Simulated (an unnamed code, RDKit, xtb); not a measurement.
# Isomers of CH7F2NSi2, a sample narrowed down, part 2 of 2

A sample of isomers of CH7F2NSi2 is drawn. Aim: find which of them has the lowest free energy at 298.15 K, then its properties. The sample is small against all isomers, and the most stable one of this formula need not be in it.

xtb, the unnamed code and PySCF; isolated molecules. Earlier steps stand in the parts before.

## 6. After refinement

| label | spin | r2SCAN-D4/def2-SVP (kcal/mol) | PBE0-D3(BJ)/def2-SVP, relaxed (kcal/mol) | time | note |
| --- | --- | --- | --- | --- | --- |
| c072b | singlet | 0.0 | 0.0 | 53 s |  |
| c264c | singlet | 11.9 | 11.0 | 87 s |  |
| c264ct | triplet | 154.1 | 109.7 | 6.9 min | fell apart ([CH3][N][SiH]([F])[F].[SiH3] ‡) |

‡ marks the bonded skeleton alone, with all bonds drawn single: no Lewis structure was assigned that passes a check against the bond lengths.

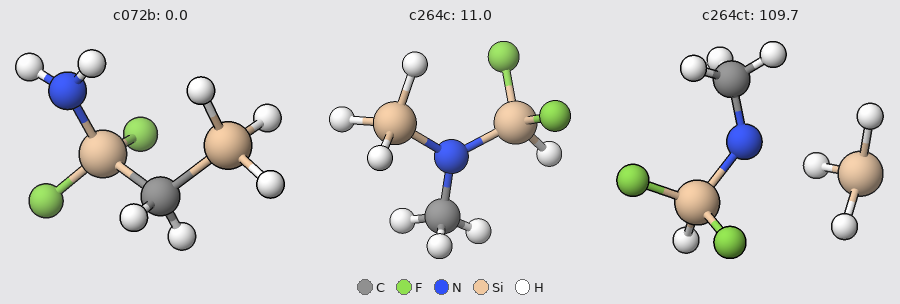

The relaxed structures, with energies at PBE0-D3(BJ)/def2-SVP in kcal/mol.

## 7. Vibrations and thermal terms

The lowest few in one piece go on as finalists (c264ct drops out). In this search the thermal terms come from GFN2-xTB at its own nearest minimum. The first, c072b:

start.xyz

```xyz
13
c072b
C      1.327123    -0.795201     0.240102
F      1.092765     0.490092    -2.242437
F     -0.003870    -1.796330    -2.106946
N     -1.250310     0.164487    -0.784838
Si     0.261099    -0.464684    -1.227963
Si     1.677590     0.694114     1.338989
H     -2.010668     0.254474    -1.448081
H     -1.354133     0.788623     0.005620
H      0.855253    -1.582816     0.851040
H      2.292955    -1.191398    -0.117335
H      2.377313     1.762399     0.566478
H      0.389951     1.257374     1.857107
H      2.518700     0.302125     2.509382
```

Started as:

```console
$ xtb start.xyz --gfn 2 --ohess tight
```

The program printed, cut to the lines that bear on the results:

```text
* xtb version 6.7.1
[...]
          :  # basis functions                  43          :
[...]
          :  # electrons                        38          :
[...]
          :  Hamiltonian                  GFN2-xTB          :
[...]
          :  net charge                          0          :
          :  unpaired electrons                  0          :
[...]
   *** convergence criteria satisfied after 13 iterations ***
[...]
   *** GEOMETRY OPTIMIZATION CONVERGED AFTER 15 ITERATIONS ***
[...]
   *** convergence criteria satisfied after 3 iterations ***
[...]
         ::                     SUMMARY                     ::
         :::::::::::::::::::::::::::::::::::::::::::::::::::::
         :: total energy             -21.690289667047 Eh    ::
         :: gradient norm              0.000232626773 Eh/a0 ::
         :: HOMO-LUMO gap              6.033756246981 eV    ::
         ::.................................................::
         :: SCC energy               -21.858751058766 Eh    ::
         :: -> isotropic ES            0.064895786303 Eh    ::
         :: -> anisotropic ES          0.003403129349 Eh    ::
         :: -> anisotropic XC          0.002789549771 Eh    ::
         :: -> dispersion             -0.009080375995 Eh    ::
         :: repulsion energy           0.168461391719 Eh    ::
         :: add. restraining           0.000000000000 Eh    ::
         :: total charge               0.000000000000 e     ::
         :::::::::::::::::::::::::::::::::::::::::::::::::::::
[...]
        19        2.0000           -0.4081165             -11.1054 (HOMO)
        20                         -0.1863800              -5.0717 (LUMO)
[...]
molecular dipole:
                 x           y           z       tot (Debye)
 q only:       -0.396       0.476       0.968
   full:       -0.426       0.421       0.903       2.753
molecular quadrupole (traceless):
[...]
          | TOTAL ENERGY              -21.690289667047 Eh   |
          | TOTAL ENTHALPY            -21.597632764235 Eh   |
          | TOTAL FREE ENERGY         -21.643449909928 Eh   |
          | GRADIENT NORM               0.000232632679 Eh/α |
[...]
```

## 8. Thermal terms of the finalists

As xtb prints them, at 298.15 K, with its own treatment of low modes:

| label | SMILES | spin | lowest mode (cm⁻¹) | zero-point (kcal/mol) | G − E (kcal/mol) |
| --- | --- | --- | --- | --- | --- |
| c072b | N[Si](F)(F)C[SiH3] | singlet | 33 | 51.3 | 29.4 |
| c264c | CN([SiH3])[SiH](F)F | singlet | 14 | 51.0 | 29.0 |

## 9. The final energy

Single points at CCSD(T)/def2-SVP + MP2/def2-TZVPP - MP2/def2-SVP on the refined geometries decide the order.

c072b, CCSD(T)/def2-SVP:

input.yaml

```yaml
crystal:
  periodic: [false, false, false]
  atoms:
    - symbol: C
      position_ang: [1.327123, -0.795201, 0.240102]
    - symbol: F
      position_ang: [1.092765, 0.490092, -2.242437]
    - symbol: F
      position_ang: [-0.003870, -1.796330, -2.106946]
    - symbol: "N"
      position_ang: [-1.250310, 0.164487, -0.784838]
    - symbol: Si
      position_ang: [0.261099, -0.464684, -1.227963]
    - symbol: Si
      position_ang: [1.677590, 0.694114, 1.338989]
    - symbol: H
      position_ang: [-2.010668, 0.254474, -1.448081]
    - symbol: H
      position_ang: [-1.354133, 0.788623, 0.005620]
    - symbol: H
      position_ang: [0.855253, -1.582816, 0.851040]
    - symbol: H
      position_ang: [2.292955, -1.191398, -0.117335]
    - symbol: H
      position_ang: [2.377313, 1.762399, 0.566478]
    - symbol: H
      position_ang: [0.389951, 1.257374, 1.857107]
    - symbol: H
      position_ang: [2.518700, 0.302125, 2.509382]
basis:
  gaussian: {orbitals: def2-SVP}
correlation: {method: ccsd_t, frozen_orbitals: {F: 1, H: 0, "N": 1, C: 1, Si: 5}}
```

Started as:

```console
$ dft run input.yaml --threads 2 --pin off --max-ram 4350MiB --events-out events.jsonl --progress --plain --runs-dir runs
```

The program printed, cut to the lines that bear on the results:

```text
Warning: RAYON_NUM_THREADS=2 ignored (pool sized by the plan → 2); use --threads N
Functional definition: HF
  name "HF"
[...]
1238 factors; integrals over basis functions are off by at most 1.1e-3 eV
[...]
mean field -23752.93335814 eV, -872.9042005952 hartree, gradient 1.4e-6 eV, S^2 0.000000; 0 other end points of the search recorded, 0 dependent functions left out
14 core orbitals not correlated: weight in the atoms' cores, before any rotation towards them, 1.000 or more for the frozen orbitals, at most 0.000 for the correlated occupied ones
reference -23752.93335814 eV, -872.9042005952 hartree; 19, 19 occupied and 94, 94 virtual orbitals, 1238 factors
second order -23.84349041 eV of doubles, -0.00000000 eV of singles
cycle   1  -24.59910407 eV  change   -7.6e-1 eV  update   1.0e-1
[...]
cycle   9  -25.28599409 eV  change   -1.5e-6 eV  update   1.2e-5
perturbative correction -0.53875023 eV, -0.0197987058 hartree
Total energy: -23778.75810247 eV, -873.8532424446 hartree
```

It took 17 s on 2 threads of Intel Xeon at 2.70GHz, shared host; peak memory 0.8 GiB.

## 10. c072b at MP2/def2-TZVPP

input.yaml: that of step 9 with these lines changed.

```diff
@@ -9,3 +9,3 @@
       position_ang: [-0.003870, -1.796330, -2.106946]
-    - symbol: "N"
+    - symbol: N
       position_ang: [-1.250310, 0.164487, -0.784838]
@@ -30,3 +30,6 @@
 basis:
-  gaussian: {orbitals: def2-SVP}
-correlation: {method: ccsd_t, frozen_orbitals: {F: 1, H: 0, "N": 1, C: 1, Si: 5}}
+  gaussian:
+    orbitals: def2-TZVPP
+correlation:
+  method: mp2
+  frozen_orbitals: {F: 1, H: 0, "N": 1, C: 1, Si: 5}
```

Started as:

```console
$ dft run input.yaml --threads 2 --pin off --max-ram 4350MiB --events-out events.jsonl --progress --plain --runs-dir runs
```

The program printed:

```text
Warning: RAYON_NUM_THREADS=2 ignored (pool sized by the plan → 2); use --threads N
[... 2 set-up lines as earlier in the session ...]
  exchange = exact_x
  correlation = 0
1808 factors; integrals over basis functions are off by at most 9.8e-4 eV
mean field evaluation 1: about -23763.7581 eV, gradient 5.0e1 eV
mean field evaluation 2: about -23764.0017 eV, gradient 5.0e1 eV
mean field evaluation 4: about -23768.8939 eV, gradient 3.8e0 eV
mean field evaluation 8: about -23768.9647 eV, gradient 2.5e-1 eV
mean field -23768.96494707 eV, -873.4933506217 hartree, gradient 9.0e-6 eV, S^2 0.000000; 0 other end points of the search recorded, 0 dependent functions left out
14 core orbitals not correlated: weight in the atoms' cores, before any rotation towards them, 1.000 or more for the frozen orbitals, at most 0.000 for the correlated occupied ones
reference -23768.96494707 eV, -873.4933506217 hartree; 19, 19 occupied and 273, 273 virtual orbitals, 1808 factors
second order -30.80895629 eV of doubles, -0.00000000 eV of singles
Total energy: -23799.77390336 eV, -874.6255588824 hartree
```

Run time: 9 s. Hardware: 2 threads of Intel Xeon at 2.70GHz, shared host; peak memory 0.92 GiB.

## 11. c264c at CCSD(T)/def2-SVP

input.yaml

```yaml
crystal:
  periodic: [false, false, false]
  atoms:
    - symbol: C
      position_ang: [-0.822525, -0.340608, -0.487103]
    - symbol: F
      position_ang: [1.442555, -0.283366, 2.527944]
    - symbol: F
      position_ang: [2.844387, -1.308504, 0.667134]
    - symbol: "N"
      position_ang: [0.552012, -0.061418, -0.083050]
    - symbol: Si
      position_ang: [1.335150, 1.335190, -0.807905]
    - symbol: Si
      position_ang: [1.314714, -1.027448, 1.099496]
    - symbol: H
      position_ang: [-0.907546, -0.432156, -1.583628]
    - symbol: H
      position_ang: [-1.520011, 0.449118, -0.157967]
    - symbol: H
      position_ang: [-1.175839, -1.290824, -0.056703]
    - symbol: H
      position_ang: [2.681972, 1.467824, -0.188353]
    - symbol: H
      position_ang: [0.523978, 2.566271, -0.559832]
    - symbol: H
      position_ang: [1.451446, 1.148188, -2.286599]
    - symbol: H
      position_ang: [0.586884, -2.296281, 1.295763]
basis:
  gaussian: {orbitals: def2-SVP}
correlation: {method: ccsd_t, frozen_orbitals: {F: 1, H: 0, "N": 1, C: 1, Si: 5}}
magnetization: {spin_polarized: false, initial_magnetization: 0}
```

Started as:

```console
$ dft run input.yaml --threads 2 --pin off --max-ram 4350MiB --events-out events.jsonl --progress --plain --runs-dir runs
```

The program printed, cut to the lines that bear on the results:

```text
Warning: RAYON_NUM_THREADS=2 ignored (pool sized by the plan → 2); use --threads N
[... 2 set-up lines as earlier in the session ...]
[...]
1233 factors; integrals over basis functions are off by at most 1.2e-3 eV
[...]
mean field -23752.62470823 eV, -872.8928579203 hartree, gradient 8.6e-7 eV, S^2 0.000000; 0 other end points of the search recorded, 0 dependent functions left out
14 core orbitals not correlated: weight in the atoms' cores, before any rotation towards them, 1.000 or more for the frozen orbitals, at most 0.000 for the correlated occupied ones
reference -23752.62470823 eV, -872.8928579203 hartree; 19, 19 occupied and 94, 94 virtual orbitals, 1233 factors
second order -23.81786096 eV of doubles, -0.00000000 eV of singles
cycle   1  -24.54321978 eV  change   -7.3e-1 eV  update   1.1e-1
[...]
cycle   9  -25.29426327 eV  change   -6.3e-6 eV  update   1.3e-5
perturbative correction -0.54908016 eV, -0.0201783236 hartree
Total energy: -23778.46805166 eV, -873.8425832739 hartree
```

Run time: 17 s. Hardware: 2 threads of Intel Xeon at 2.70GHz, shared host; peak memory 0.8 GiB.

## 12. Free energies and the winner

Energies in kcal/mol from c072b; G adds the thermal terms to the CCSD(T)/def2-SVP + MP2/def2-TZVPP - MP2/def2-SVP energy. The columns left of the relaxed level are at the tight-binding geometries.

| label | SMILES | spin | GFN2-xTB | HF/STO-3G | r2SCAN-D4/def2-SVP | PBE0-D3(BJ)/def2-SVP | HF/def2-SVP | MP2/def2-SVP | CCSD(T)/def2-SVP + MP2/def2-TZVPP - MP2/def2-SVP | G | share at equilibrium | T1 |
| --- | --- | --- | --- | --- | --- | --- | --- | --- | --- | --- | --- | --- |
| c072b | N[Si](F)(F)C[SiH3] | singlet | 0.0 | 0.0 | 0.0 | 0.0 | 0.0 | 0.0 | 0.0 | 0.0 | 100.0 % | 0.011 |
| c264c | CN([SiH3])[SiH](F)F | singlet | -29.0 | 4.7 | 11.9 | 11.0 | 7.1 | 7.7 | 10.5 | 10.0 | < 0.1 % | 0.011 |

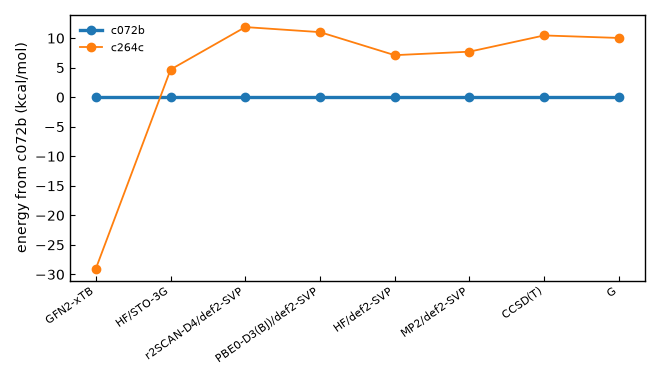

The finalists at each level, measured from c072b.

Lowest found: c072b, `N[Si](F)(F)C[SiH3]`, a singlet. Bond lengths: C1–Si5 1.844 Å, F2–Si5 1.622 Å, F3–Si5 1.617 Å, N4–Si5 1.696 Å, C1–Si6 1.884 Å, N4–H7 1.013 Å, N4–H8 1.012 Å, C1–H9 1.103 Å, C1–H10 1.103 Å, Si6–H11 1.493 Å, Si6–H12 1.498 Å, Si6–H13 1.494 Å. Some angles: C1–Si5–F2 107.9°, C1–Si5–F3 112.3°, C1–Si5–N4 111.9°, F2–Si5–F3 103.2°, F2–Si5–N4 113.7°, F3–Si5–N4 107.5°, Si5–C1–Si6 115.5°, Si5–C1–H9 108.8°, Si5–C1–H10 108.2°, Si6–C1–H9 108.7°.

```xyz
13

C     1.3271   -0.7952    0.2401
F     1.0928    0.4901   -2.2424
F    -0.0039   -1.7963   -2.1069
N    -1.2503    0.1645   -0.7848
Si    0.2611   -0.4647   -1.2280
Si    1.6776    0.6941    1.3390
H    -2.0107    0.2545   -1.4481
H    -1.3541    0.7886    0.0056
H     0.8553   -1.5828    0.8510
H     2.2930   -1.1914   -0.1173
H     2.3773    1.7624    0.5665
H     0.3900    1.2574    1.8571
H     2.5187    0.3021    2.5094
```

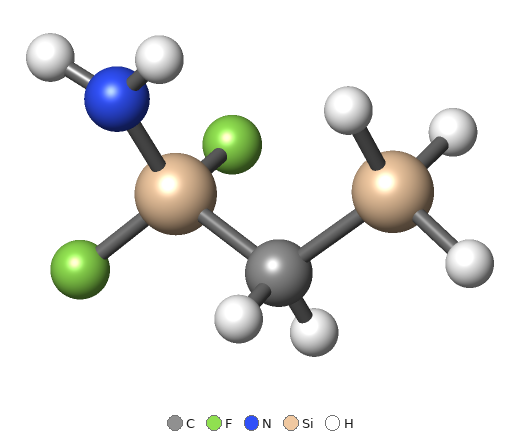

The lowest structure found, seen from a chosen angle (carbon grey, fluorine green, nitrogen blue, silicon light orange, hydrogen white).

## 13. Results

What follows sums up all 2 parts.

| quantity | value |
| --- | --- |
| lowest structure found | N[Si](F)(F)C[SiH3], singlet |
| next finalist | CN([SiH3])[SiH](F)F, singlet, 10.0 kcal/mol higher in G |
| share at equilibrium, among the finalists | 100.0 % |
| funnel | 15 starts, 14 minima at GFN2-xTB, 6 screening runs, 3 relaxed, 2 ranked |

In words: The search ends on `N[Si](F)(F)C[SiH3]`. The margin of 10.0 kcal/mol over the next finalist is beyond the usual error of the last level; it says nothing of structures that weren't ranked. HF/STO-3G, r2SCAN-D4/def2-SVP, PBE0-D3(BJ)/def2-SVP, HF/def2-SVP and MP2/def2-SVP already put its bonding pattern lowest among the structures in one piece; GFN2-xTB favours the singlet CN([SiH3])[SiH](F)F (c264b, not a finalist). 2 minima inside the window were never screened. Lowest found is not proven lowest: the search is finite, and each finalist counts with one conformer. Only 4 drawn patterns were tried, so whole families of isomers are missing, and the result ranks this sample alone. The lowest isomer need not be the one that is made and kept in a bottle, which depends on barriers.
